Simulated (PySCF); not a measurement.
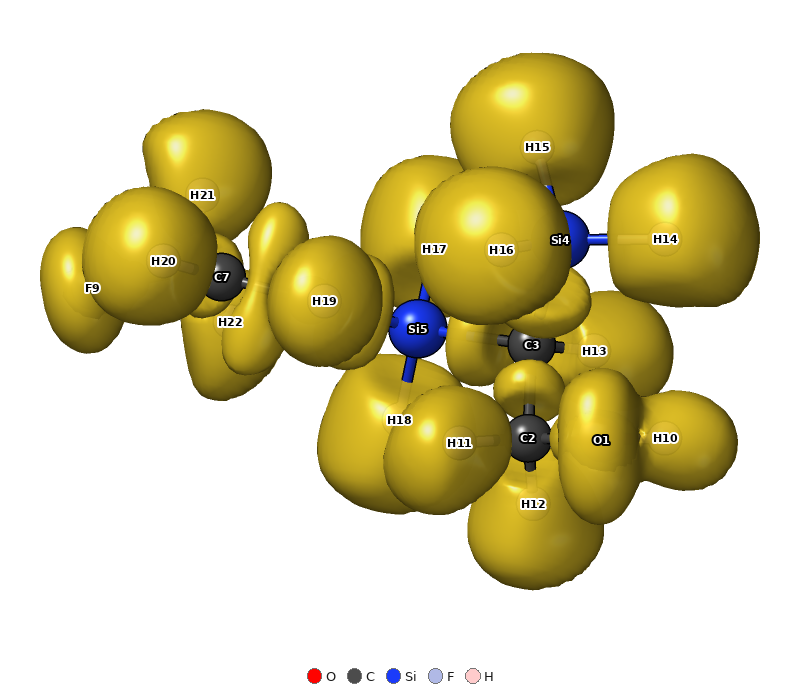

Figure. C5H13FOSi2 (SMILES OC[C@H]([SiH3])[SiH2]/C=C\CF). Isosurface of the electron localisation function at 0.75 (yellow), seen at a tilt. Core shells and regions of very low density are left out.

Geometry: GFN2-xTB.

The calculation used PBE0/pcSseg-1, SCF density, gas phase, non-relativistic (PySCF 2.14.0).

```
atom    x (Å)    y (Å)    z (Å)
   O  -3.2184   0.7783  -1.2652
   C  -1.9665   0.1314  -1.3498
   C  -1.5498  -0.4492  -0.0047
  Si  -2.0520   0.8253   1.3343
  Si   0.2705  -0.9920   0.0009
   C   1.3597   0.5419  -0.0452
   C   2.6817   0.5530   0.0518
   C   3.5264  -0.6658   0.2228
   F   4.7858  -0.4607  -0.2915
   H  -3.8824   0.1249  -1.0199
   H  -1.2687   0.9105  -1.6655
   H  -1.9854  -0.6413  -2.1320
   H  -2.1471  -1.3521   0.1671
   H  -3.4907   0.7477   1.6027
   H  -1.3386   0.4874   2.5711
   H  -1.6868   2.1715   0.9031
   H   0.5335  -1.7897   1.2068
   H   0.5365  -1.8400  -1.1749
   H   0.8620   1.4990  -0.1369
   H   3.2504   1.4753   0.0252
   H   3.6654  -0.9006   1.2869
   H   3.1040  -1.5362  -0.2881
```

### Describe the localisation domains.

At this value the surface marks out three regions between bonded C–C atoms (shared pairs), one region between bonded C–Si atoms (shared pairs), twelve regions around hydrogen nuclei, one region on C in which the atom's valence shell and bonds are merged, one region on F in which the atom's valence shell and bonds are merged and one joined region spread over several atoms (H, O), in which their bonds and any lone pairs are merged.

Values along some short contacts:
C–C (1.33 Å): the ELF peaks at about 0.90 between the atoms (a short, multiple covalent bond). C–F (1.38 Å): the ELF peaks at about 0.85 between the atoms: a shared but strongly polarised pair.

The PBE0/pcSseg-1 NMR shielding run behind this (22 atoms in its input) took 2 min of wall time on one thread of Arm Neoverse N1, with a peak memory of 1 GiB. The host was shared with other jobs.
